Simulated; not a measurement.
In doubt: masses and optical values from hybrid runs of this build are listed as unsure (in some of the runs), which bears on the screening that GW takes from such a start.

Consider P (puckered monolayer).

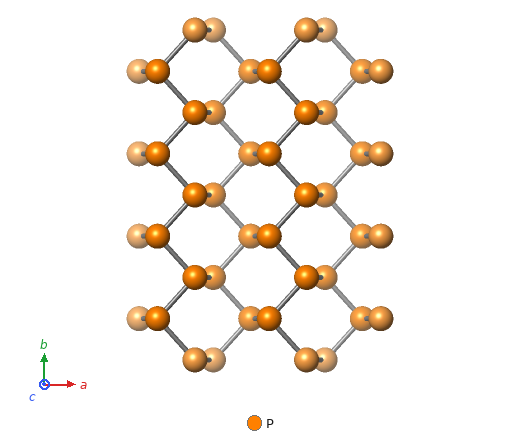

The structure (phosphorus orange). 2×3×1 cells are drawn. Some periodic images of atoms are drawn too.

The cell holds 4 atoms: 4 P. Cell: a = 4.444 Å, b = 3.283 Å, c = 27.400 Å, α = 90.0°, β = 90.0°, γ = 90.0°. Vacuum lies along c.

```
P
1.0
     4.44437    0.00000    0.00000
     0.00000    3.28270    0.00000
     0.00000    0.00000   27.40000
P
4
Cartesian
  0.3683 0.0000 14.7564
  1.8539 1.6413 14.7564
  2.5905 1.6413 12.6436
  4.0760 0.0000 12.6436
```

The structure was relaxed with PBEsol. The runs that relaxed it are not among those shown. PAW set soft_2, made with PBE.

Gaps computed with an electronic-structure code without a self-energy: HSE06 1.43 eV, r2SCAN 0.92 eV and PBE0 2.11 eV.

**Question.** What gap should G0W0 on HSE06 give (6×8×1 mesh, 486 empty bands, screening to 66 eV, default PAW files)?

About 2.06 eV: on its mesh the run moves the gap from 1.41 eV by +0.65 eV. Among the scalar-relativistic levels given, PBE0 is nearest (+0.05 eV). Bands and cutoff are finite, so the gap is not at the basis limit. The miss can reach some tenths of an eV and take either sign; the mesh is an error of its own. The mesh in the plane is coarse for a sheet; gap and any exciton binding can still move on denser ones.

Measured cost of this study's runs, whether or not they are used above (P, 4 atoms), all on 1 × NVIDIA H100 80GB HBM3 (shared by up to 6 runs) with 2 threads of AMD EPYC 7R13 (Zen 3), shared host:

| run | level | k-mesh | cutoff | empty bands | screening cutoff | frequencies | wall time |
| --- | --- | --- | --- | --- | --- | --- | --- |
| SCF and bands | HSE06 | 4×6×1 | 420 eV | – | – | – | 12 s |
| SCF and bands | r2SCAN | 6×8×1 | 500 eV | – | – | – | 5.3 s |
| G0W0 | HSE06 | 6×8×1 | 420 eV | 486 | 66 eV | contour deformation | 3.1 min |
| SCF and bands | PBE0 | 4×6×1 | 420 eV | – | – | – | 15 s |

[Paths, hosts, dates, memory and timing lines, banners, echoed tables and standing remarks are left out of the program output.]

[Logs are printed without paths, hosts, clocks, repeated set-up lines and the standing remarks that a program may print on its own settings, such as how far it seeks lower states.]

[Runs of the session that timed out or met a known fault of the program may be left out.]

[Cells called generated may have been cut or substituted from an entry of the Crystallography Open Database or the Materials Project.]

[Hosts, paths, dates, database ids (printed as entryN), source tags and the programs' standing remarks are cut or masked in the printed files.]
